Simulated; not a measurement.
Geometry relaxation of BH2SClF2

System: BH2SClF2.
Method: RHF/def2-SVP.

The input holds or restrains some coordinates. Forces given for the steps count only the free coordinates. It belongs to a series of runs on one base structure; here: pulled along the bonds that form and break, towards end A. Figures and captions count atoms from 1; the log counts them from 0 in places.

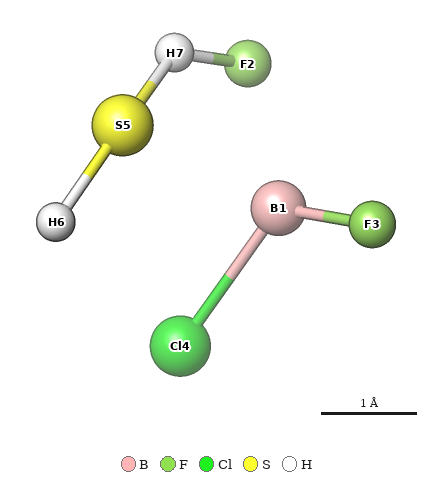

The starting structure (ball-and-stick view, seen at a tilt; atoms are numbered from 1 in the order of the input). Bond lengths as drawn: B–Cl 1.86 Å, B–F 1.32 Å, F–H 1.07 Å and H–S 1.40 Å.

**Input file**
```yaml
crystal:
  periodic: [false, false, false]
  atoms:
    - { symbol: B, position_ang: [0.0, 0.0, 0.0] }
    - { symbol: F, position_ang: [0.0, 0.0, 1.67] }
    - { symbol: F, position_ang: [1.1431, 0.0, -0.66] }
    - { symbol: Cl, position_ang: [-1.6108, 0.0, -0.93] }
    - { symbol: S, position_ang: [-0.2805, -2.0593, 0.6906] }
    - { symbol: H, position_ang: [-0.8397, -2.8254, -0.3392] }
    - { symbol: H, position_ang: [-0.1441, -1.0578, 1.6601] }
basis:
  gaussian: { orbitals: def2-SVP }
hamiltonian:
  xc: hf
relax:
  f_tol: 0.15
  max_steps: 25
  restrain:
    - { distance: [0, 4], at: 3.09, k: 30.0 }
    - { distance: [6, 1], at: 2.12, k: 30.0 }
    - { distance: [0, 1], at: 1.32, k: 30.0 }
    - { distance: [6, 4], at: 1.4, k: 30.0 }
```

Launch command:
```bash
dft run input.yaml --threads 1 --pin off --max-ram 2048MiB --backend cpu --events-out ev --progress --plain --runs-dir out
```

**Log**
```
The last accepted step is kept in [file] (removed where the run ends without a failure and the disk answers)
Engine: dft, aarch64-unknown-linux-gnu
Functional definition: HF
  exchange = exact_x
  correlation = 0
910 factors; integrals over basis functions are off by at most 3.8e-4 eV
mean field evaluation 1: about -29420.0638 eV, gradient 3.2e1 eV
mean field evaluation 2: about -29420.2254 eV, gradient 3.2e1 eV
mean field evaluation 4: about -29422.7338 eV, gradient 2.7e0 eV
mean field evaluation 8: about -29422.7803 eV, gradient 8.8e-2 eV
mean field -29422.78039961 eV, -1081.2672362089 hartree, gradient 4.0e-5 eV, S^2 0.000000; 0 other end points of the search recorded, 0 dependent functions left out
the calculation of the forces begins
reference -29422.78039961 eV, -1081.2672362089 hartree; 29, 29 occupied and 59, 59 virtual orbitals, 910 factors
relax step   1: F+E_penalty+E_count = -29422.78039961 eV  Δ(F+E_penalty+E_count) = +0.000e0 eV  max|allowed force component| = 5.444e0 eV/Å  E_restraint = 30.59880212 eV  max|allowed force component, restraints' pulls added| = 3.518e1 eV/Å  Δτ_max = 0.0000 Å  (39 SCF iters, accepted)
  distance B 0 - S 4 = 2.1901 Å
  distance H 6 - F 1 = 1.0676 Å
  distance B 0 - F 1 = 1.6700 Å
  distance H 6 - S 4 = 1.4005 Å
these checks for a lower state are left out or cut short: starts, cluster_reference, orbital_swaps, neighbouring_geometries, increment
910 factors; integrals over basis functions are off by at most 6.2e-4 eV
mean field evaluation 16: about -29423.7490 eV, gradient 1.1e0 eV
mean field -29423.75180005 eV, -1081.3029345164 hartree, gradient 6.9e-6 eV, S^2 0.000000; 0 other end points of the search recorded, 0 dependent functions left out
[... from here on the field's lines of each further geometry are left out, up to the last ...]
relax step   2: F+E_penalty+E_count = -29423.75180005 eV  Δ(F+E_penalty+E_count) = -9.714e-1 eV  max|allowed force component| = 3.770e0 eV/Å  E_restraint = 15.66455984 eV  max|allowed force component, restraints' pulls added| = 2.517e1 eV/Å  Δτ_max = 0.1938 Å  (44 SCF iters, accepted)
relax step   3: F+E_penalty+E_count = -29425.49106461 eV  Δ(F+E_penalty+E_count) = -1.739e0 eV  max|allowed force component| = 4.289e0 eV/Å  E_restraint = 5.15668871 eV  max|allowed force component, restraints' pulls added| = 1.475e1 eV/Å  Δτ_max = 0.1949 Å  (44 SCF iters, accepted)
relax step   4: F+E_penalty+E_count = -29427.17088094 eV  Δ(F+E_penalty+E_count) = -1.680e0 eV  max|allowed force component| = 2.128e0 eV/Å  E_restraint = 0.50774664 eV  max|allowed force component, restraints' pulls added| = 5.711e0 eV/Å  Δτ_max = 0.1933 Å  (37 SCF iters, accepted)
relax step   5: F+E_penalty+E_count = -29428.09490853 eV  Δ(F+E_penalty+E_count) = -9.240e-1 eV  max|allowed force component| = 1.946e0 eV/Å  E_restraint = 0.00501773 eV  max|allowed force component, restraints' pulls added| = 2.339e0 eV/Å  Δτ_max = 0.1946 Å  (36 SCF iters, accepted)
relax step   6: F+E_penalty+E_count = -29428.12394341 eV  Δ(F+E_penalty+E_count) = -2.903e-2 eV  max|allowed force component| = 1.947e0 eV/Å  E_restraint = 0.05301600 eV  max|allowed force component, restraints' pulls added| = 3.368e0 eV/Å  Δτ_max = 0.1607 Å  (36 SCF iters, rejected (line search))
relax step   7: F+E_penalty+E_count = -29428.26564488 eV  Δ(F+E_penalty+E_count) = -1.707e-1 eV  max|allowed force component| = 1.539e0 eV/Å  E_restraint = 0.00526836 eV  max|allowed force component, restraints' pulls added| = 8.924e-1 eV/Å  Δτ_max = 0.0782 Å  (36 SCF iters, accepted)
relax step   8: F+E_penalty+E_count = -29428.34645670 eV  Δ(F+E_penalty+E_count) = -8.081e-2 eV  max|allowed force component| = 1.198e0 eV/Å  E_restraint = 0.01905212 eV  max|allowed force component, restraints' pulls added| = 8.357e-1 eV/Å  Δτ_max = 0.0969 Å  (36 SCF iters, accepted)
relax step   9: F+E_penalty+E_count = -29428.39039129 eV  Δ(F+E_penalty+E_count) = -4.393e-2 eV  max|allowed force component| = 1.119e0 eV/Å  E_restraint = 0.01968508 eV  max|allowed force component, restraints' pulls added| = 3.538e-1 eV/Å  Δτ_max = 0.1500 Å  (36 SCF iters, accepted)
relax step  10: F+E_penalty+E_count = -29428.40349672 eV  Δ(F+E_penalty+E_count) = -1.311e-2 eV  max|allowed force component| = 1.107e0 eV/Å  E_restraint = 0.01779280 eV  max|allowed force component, restraints' pulls added| = 2.733e-1 eV/Å  Δτ_max = 0.0834 Å  (37 SCF iters, accepted)
relax step  11: F+E_penalty+E_count = -29428.40879783 eV  Δ(F+E_penalty+E_count) = -5.301e-3 eV  max|allowed force component| = 1.134e0 eV/Å  E_restraint = 0.02044325 eV  max|allowed force component, restraints' pulls added| = 8.037e-1 eV/Å  Δτ_max = 0.1957 Å  (37 SCF iters, accepted)
relax step  12: F+E_penalty+E_count = -29428.42473078 eV  Δ(F+E_penalty+E_count) = -1.593e-2 eV  max|allowed force component| = 1.098e0 eV/Å  E_restraint = 0.01610265 eV  max|allowed force component, restraints' pulls added| = 4.193e-1 eV/Å  Δτ_max = 0.2000 Å  (36 SCF iters, accepted)
relax step  13: F+E_penalty+E_count = -29428.43256523 eV  Δ(F+E_penalty+E_count) = -7.834e-3 eV  max|allowed force component| = 1.025e0 eV/Å  E_restraint = 0.01766145 eV  max|allowed force component, restraints' pulls added| = 1.067e-1 eV/Å  Δτ_max = 0.2000 Å  (36 SCF iters, accepted)
relax step  14: F+E_penalty+E_count = -29428.42691359 eV  Δ(F+E_penalty+E_count) = +5.652e-3 eV  max|allowed force component| = 1.092e0 eV/Å  E_restraint = 0.01391703 eV  max|allowed force component, restraints' pulls added| = 4.058e-1 eV/Å  Δτ_max = 0.1986 Å  (35 SCF iters, rejected (line search))
relax step  15: F+E_penalty+E_count = -29428.43993994 eV  Δ(F+E_penalty+E_count) = -7.375e-3 eV  max|allowed force component| = 9.989e-1 eV/Å  E_restraint = 0.01907721 eV  max|allowed force component, restraints' pulls added| = 2.226e-1 eV/Å  Δτ_max = 0.0954 Å  (36 SCF iters, accepted)
the calculation of the forces begins
reference -29428.44159277 eV, -1081.4752812200 hartree; 29, 29 occupied and 59, 59 virtual orbitals, 910 factors
relax step  16: F+E_penalty+E_count = -29428.44159277 eV  Δ(F+E_penalty+E_count) = -1.653e-3 eV  max|allowed force component| = 9.857e-1 eV/Å  E_restraint = 0.01854980 eV  max|allowed force component, restraints' pulls added| = 6.172e-2 eV/Å  Δτ_max = 0.0999 Å  (37 SCF iters, accepted)
  distance B 0 - S 4 = 3.0954 Å
  distance H 6 - F 1 = 2.1323 Å
  distance B 0 - F 1 = 1.3122 Å
  distance H 6 - S 4 = 1.3685 Å
910 factors; integrals over basis functions are off by at most 8.9e-4 eV
mean field evaluation 160: about -29426.0326 eV, gradient 3.3e1 eV
```

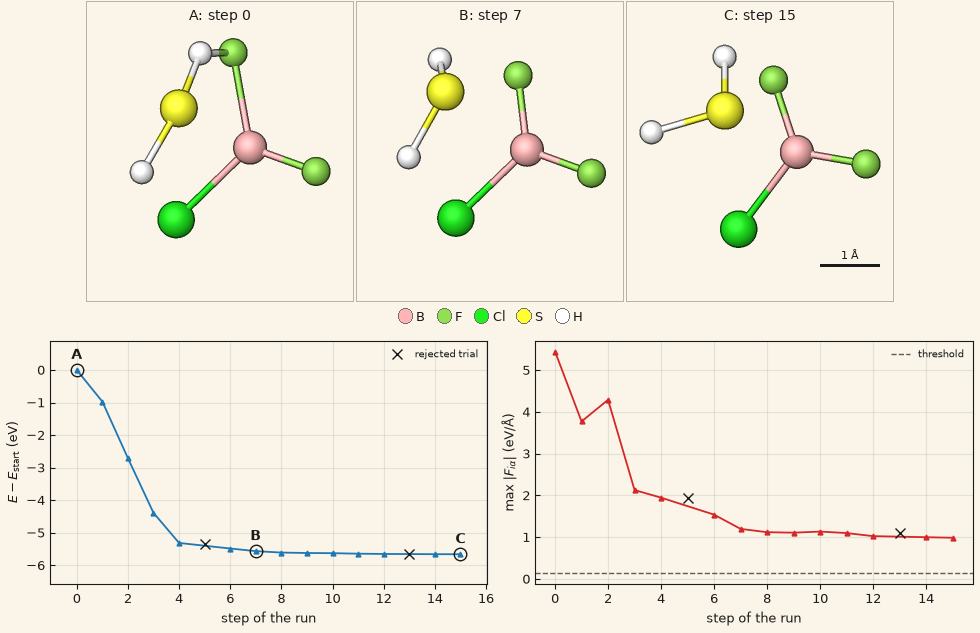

Frames of the restrained relaxation (ball-and-stick view, seen at a tilt) above the curves, on which the letters mark them (the first geometry is step 0 here and step 1 in the log).

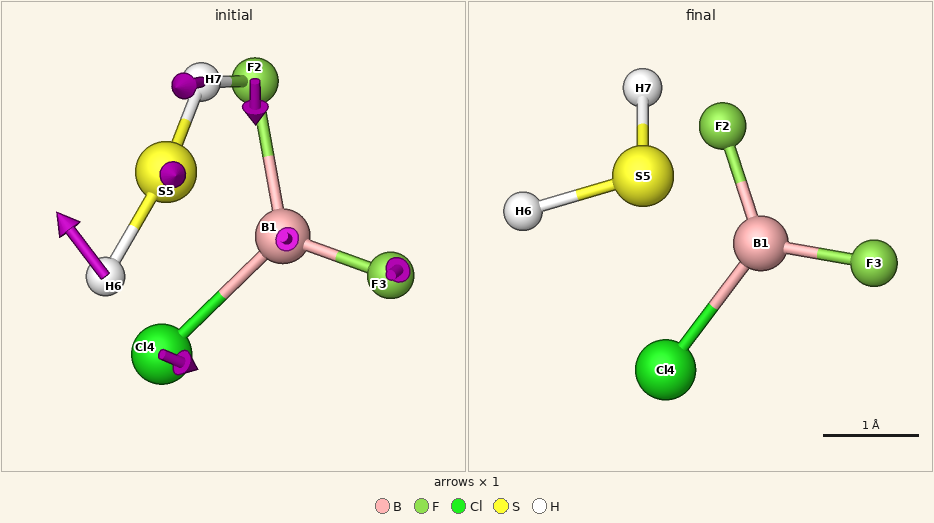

Before (left) and after (right) the restrained relaxation, at one scale (ball-and-stick view, seen at a tilt). The pink arrows give the displacements, at true length. The atom that moves furthest after the best rigid fit is H6 (0.87 Å). Largest moves by element: H 0.87 Å, S 0.75 Å, F 0.57 Å, Cl 0.53 Å, B 0.36 Å. Among the contacts that change: F2–H7 1.068 → 2.132 Å, B1–F2 1.670 → 1.312 Å, B1–Cl4 1.860 → 1.750 Å, S5–H6 1.400 → 1.336 Å. Bonds break: F2–H7 (1.07 → 2.13 Å). Among the angles that change: H6–S5–H7 159.9° → 93.6°. After 15 geometry steps the energy has fallen by 5.661 eV. Largest force component: 5.4 eV/Å at the start, 0.99 eV/Å at the end. The line search rejected the trial steps at points 5, 13 (counted from 0) and went back. (Atoms are counted from 1 in the order of the input.)

```
mean field -29428.44159277 eV, -1081.4752812200 hartree, gradient 6.3e-6 eV, S^2 0.000000; 1 other end points of the search recorded, 0 dependent functions left out
the calculation of the forces begins
reference -29428.44159277 eV, -1081.4752812200 hartree; 29, 29 occupied and 59, 59 virtual orbitals, 910 factors
Total energy: -29428.44159277 eV, -1081.4752812200 hartree
Atom 0 at     0.004429     0.334479    -0.072558 Å, force    -0.073246     0.176634     0.193099 eV/Å
Atom 1 at    -0.205789     0.321652     1.222586 Å, force     0.031646     0.369536    -0.294985 eV/Å
Atom 2 at     1.224579     0.366469    -0.506966 Å, force     0.026767    -0.005158    -0.006813 eV/Å
Atom 3 at    -1.348123     0.467611    -1.175171 Å, force    -0.001494     0.003434    -0.001571 eV/Å
Atom 4 at     0.035905    -2.689028     0.590140 Å, force    -0.209454     0.454319     0.746851 eV/Å
Atom 5 at    -1.262800    -2.964890     0.444594 Å, force     0.027138    -0.013056    -0.036399 eV/Å
Atom 6 at    -0.180201    -1.778792     1.588875 Å, force     0.198642    -0.985710    -0.600182 eV/Å
Dipole moment:    -0.247872    -0.026191     0.120948 e Å
```

**Trajectory as extended XYZ (Å, eV, eV/Å), 15 of the 16 frames kept, from step=1 to step=16**
```
7
Properties=species:S:1:pos:R:3:forces:R:3 step=1 energy=-29422.78040
B     0.0000    0.0000    0.0000   -1.3091  -5.4132  -0.6471
F     0.0000    0.0000    1.6700    1.0013   3.9010  -0.9710
F     1.1431    0.0000   -0.6600   -0.8027   1.8608   1.3224
Cl   -1.6108    0.0000   -0.9300    1.1797   2.2340   0.6934
S    -0.2805   -2.0593    0.6906    1.1024  -5.4440  -4.8705
H    -0.8397   -2.8254   -0.3392    0.0517   1.1008   1.8668
H    -0.1441   -1.0578    1.6601   -1.2233   1.7606   2.6061
7
Properties=species:S:1:pos:R:3:forces:R:3 step=2 energy=-29423.75180
B     0.0053    0.1084    0.0063   -0.6586  -2.9082   1.2780
F     0.0260    0.1517    1.5896    0.4151   2.3615  -3.7695
F     1.1404    0.0238   -0.6491   -1.1736   1.3729   1.2655
Cl   -1.5986    0.0274   -0.9223    1.7301   1.5248   1.1965
S    -0.2817   -2.2486    0.7318    3.1398  -3.1453   0.2897
H    -0.8481   -2.8324   -0.3358   -1.2854   1.1704   0.7040
H    -0.1754   -1.1728    1.6710   -2.1673  -0.3761  -0.9641
7
Properties=species:S:1:pos:R:3:forces:R:3 step=3 energy=-29425.49106
B     0.0145    0.2196    0.0325   -0.4671  -1.7006   1.5551
F     0.0503    0.3073    1.4747    0.0143   1.6804  -4.2891
F     1.1272    0.0335   -0.6355   -1.0081   1.1501   0.9835
Cl   -1.5766    0.0372   -0.9046    1.7583   1.2040   1.3133
S    -0.2514   -2.4010    0.7850    3.2432  -3.1909   1.9328
H    -0.8677   -2.8144   -0.3317   -1.3638   1.8709   0.4447
H    -0.2284   -1.3246    1.6711   -2.1769  -1.0138  -1.9403
7
Properties=species:S:1:pos:R:3:forces:R:3 step=4 energy=-29427.17088
B     0.0200    0.2945    0.0497   -0.6386  -1.6021  -1.2489
F     0.0692    0.4462    1.3464   -0.2075   1.0760  -0.6071
F     1.1108    0.0546   -0.6222   -0.2956   0.8529   0.3766
Cl   -1.5481    0.0566   -0.8806    1.2756   0.9820   1.0634
S    -0.1898   -2.5712    0.8528    1.4949  -2.1276   0.6889
H    -0.8934   -2.7590   -0.3215   -0.2399   1.6871   1.4677
H    -0.3007   -1.4642    1.6668   -1.3889  -0.8683  -1.7405
7
Properties=species:S:1:pos:R:3:forces:R:3 step=5 energy=-29428.09491
B     0.0162    0.2183    0.0313   -0.1660   0.4959  -0.7829
F     0.0628    0.5110    1.3061   -0.2140   0.0694  -0.5067
F     1.1252    0.1210   -0.6423   -0.3020   0.0124   0.2852
Cl   -1.5375    0.1264   -0.8706    0.8151   0.1604   0.6991
S    -0.0955   -2.7326    0.9074   -0.6050   0.9062  -0.0186
H    -0.9008   -2.6534   -0.2206    0.5769   0.3015   1.4355
H    -0.4023   -1.5332    1.5803   -0.1050  -1.9458  -1.1117
7
Properties=species:S:1:pos:R:3:forces:R:3 step=6 energy=-29428.12394 accepted=F
B     0.0052    0.3006   -0.0316    0.4474  -1.3403   0.6157
F     0.0351    0.4138    1.2924   -0.1874   0.7921  -1.4297
F     1.1308    0.0334   -0.6483   -0.8217   0.8518   0.2087
Cl   -1.5463    0.1982   -0.8997    0.7044   0.5113   0.3765
S     0.0460   -2.7080    0.8715   -1.5242   1.4890   0.6109
H    -0.8899   -2.5475   -0.1002    0.5057  -0.3567   0.4231
H    -0.5128   -1.6330    1.6073    0.8759  -1.9471  -0.8052
7
Properties=species:S:1:pos:R:3:forces:R:3 step=7 energy=-29428.26564
B     0.0161    0.2297    0.0029   -0.0463   0.3702  -0.2094
F     0.0459    0.4667    1.2962   -0.1378   0.1361  -0.7684
F     1.1345    0.1306   -0.6535   -0.3438   0.0789   0.2244
Cl   -1.5323    0.1743   -0.8868    0.6738   0.1070   0.5073
S    -0.0468   -2.7311    0.9029   -0.5693   0.8096   0.1829
H    -0.9046   -2.6253   -0.1477    0.3172   0.0375   0.7548
H    -0.4449   -1.5874    1.5776    0.1062  -1.5394  -0.6917
7
Properties=species:S:1:pos:R:3:forces:R:3 step=9 energy=-29428.39039
B     0.0467    0.2647   -0.0457   -0.0023   0.2469   0.1351
F     0.0215    0.3626    1.2646    0.0782   0.3559  -0.5974
F     1.1816    0.3083   -0.6758   -0.2313  -0.0015   0.1788
Cl   -1.4738    0.2233   -0.9423    0.2666   0.0354   0.1401
S     0.0141   -2.7028    0.8534   -0.4434   0.5827   0.4636
H    -1.0345   -2.7181    0.0240    0.0319  -0.1006   0.0910
H    -0.4876   -1.6805    1.6134    0.3004  -1.1188  -0.4112
7
Properties=species:S:1:pos:R:3:forces:R:3 step=10 energy=-29428.40350
B     0.0429    0.2743   -0.0559   -0.0889   0.2846   0.1630
F    -0.0069    0.3492    1.2548    0.0982   0.3653  -0.5295
F     1.1880    0.3189   -0.6628   -0.1287  -0.0183   0.1248
Cl   -1.4602    0.2849   -0.9785    0.2247  -0.0196   0.1202
S     0.0358   -2.6955    0.8292   -0.5354   0.5533   0.4426
H    -1.0703   -2.7734    0.0751    0.1261  -0.0579   0.1522
H    -0.4613   -1.7009    1.6296    0.3040  -1.1073  -0.4733
7
Properties=species:S:1:pos:R:3:forces:R:3 step=11 energy=-29428.40880
B     0.0376    0.3240   -0.0554    0.0862  -0.1461   0.2453
F    -0.0524    0.3666    1.2546    0.1375   0.4849  -0.4557
F     1.2039    0.3155   -0.6227   -0.0805   0.1574   0.1333
Cl   -1.4220    0.3404   -1.0187   -0.0743   0.1036  -0.0607
S     0.0649   -2.6674    0.7470   -1.1338   0.2988   0.2417
H    -1.1564   -2.9113    0.1841    0.7780   0.1349   0.3851
H    -0.4077   -1.7103    1.6026    0.2869  -1.0336  -0.4892
7
Properties=species:S:1:pos:R:3:forces:R:3 step=12 energy=-29428.42473
B     0.0180    0.3162   -0.0855   -0.1408   0.4860   0.1988
F    -0.1285    0.3163    1.2190    0.0096   0.3055  -0.3527
F     1.2131    0.3607   -0.5811    0.0469  -0.1131  -0.0348
Cl   -1.3891    0.5081   -1.1225    0.1264  -0.1424   0.1076
S     0.0649   -2.6826    0.6878   -0.6230   0.4900   0.6688
H    -1.1956   -2.9901    0.3291    0.2959   0.0722   0.1059
H    -0.3148   -1.7711    1.6447    0.2850  -1.0982  -0.6935
7
Properties=species:S:1:pos:R:3:forces:R:3 step=13 energy=-29428.43256
B     0.0227    0.3286   -0.0639   -0.0634   0.1103   0.1833
F    -0.1781    0.3157    1.2324    0.0621   0.3967  -0.2826
F     1.2341    0.4559   -0.5087   -0.0318  -0.0224   0.0172
Cl   -1.3446    0.3159   -1.1550   -0.0217   0.0893  -0.0516
S    -0.0003   -2.6949    0.5856   -0.0192   0.4147   0.7714
H    -1.3096   -2.8770    0.4016   -0.0001   0.0359   0.0134
H    -0.1562   -1.7867    1.5994    0.0741  -1.0246  -0.6512
7
Properties=species:S:1:pos:R:3:forces:R:3 step=14 energy=-29428.42691 accepted=F
B    -0.0065    0.3361   -0.0818    0.1835  -0.0138   0.0485
F    -0.2008    0.2989    1.2164   -0.0365   0.5092  -0.4233
F     1.2190    0.3273   -0.5259   -0.4058   0.0987   0.0679
Cl   -1.3726    0.5109   -1.1801    0.2724  -0.0108   0.2241
S     0.0583   -2.6795    0.6218   -0.2695   0.5153   0.8586
H    -1.2322   -2.9417    0.3963    0.0295  -0.0064   0.0134
H    -0.1972   -1.7945    1.6448    0.2265  -1.0923  -0.7892
7
Properties=species:S:1:pos:R:3:forces:R:3 step=15 energy=-29428.43994
B     0.0064    0.3102   -0.0685   -0.0482   0.3903   0.1308
F    -0.1950    0.3201    1.2282    0.0332   0.2804  -0.3162
F     1.2229    0.3885   -0.5126   -0.0815  -0.0912   0.0163
Cl   -1.3621    0.4093   -1.1624    0.0877  -0.0557   0.0533
S     0.0324   -2.7081    0.6191   -0.1479   0.4699   0.6678
H    -1.2712   -2.8845    0.3858    0.0322   0.0051   0.0168
H    -0.1655   -1.7780    1.6019    0.1246  -0.9989  -0.5687
7
Properties=species:S:1:pos:R:3:forces:R:3 step=16 energy=-29428.44159
B     0.0044    0.3345   -0.0726   -0.0732   0.1766   0.1931
F    -0.2058    0.3217    1.2226    0.0316   0.3695  -0.2950
F     1.2246    0.3665   -0.5070    0.0268  -0.0052  -0.0068
Cl   -1.3481    0.4676   -1.1752   -0.0015   0.0034  -0.0016
S     0.0359   -2.6890    0.5901   -0.2095   0.4543   0.7469
H    -1.2628   -2.9649    0.4446    0.0271  -0.0131  -0.0364
H    -0.1802   -1.7788    1.5889    0.1986  -0.9857  -0.6002
```

**Results in brief**

```json
{"quantity": "outcome", "value": "converged under the restraints of the input"}
{"quantity": "total energy", "value": "−29428.4416 eV"}
{"quantity": "mean-field energy", "value": "−29428.4416 eV"}
{"quantity": "largest force (length of the vector) at the end, held atoms and coordinates included", "value": "1.171 eV/Å"}
{"quantity": "hardware", "value": "1 thread of Arm Neoverse V1, 24 GiB of memory available, shared host"}
{"quantity": "wall time", "value": "36 s"}
{"quantity": "peak memory", "value": "0.16 GiB"}
```
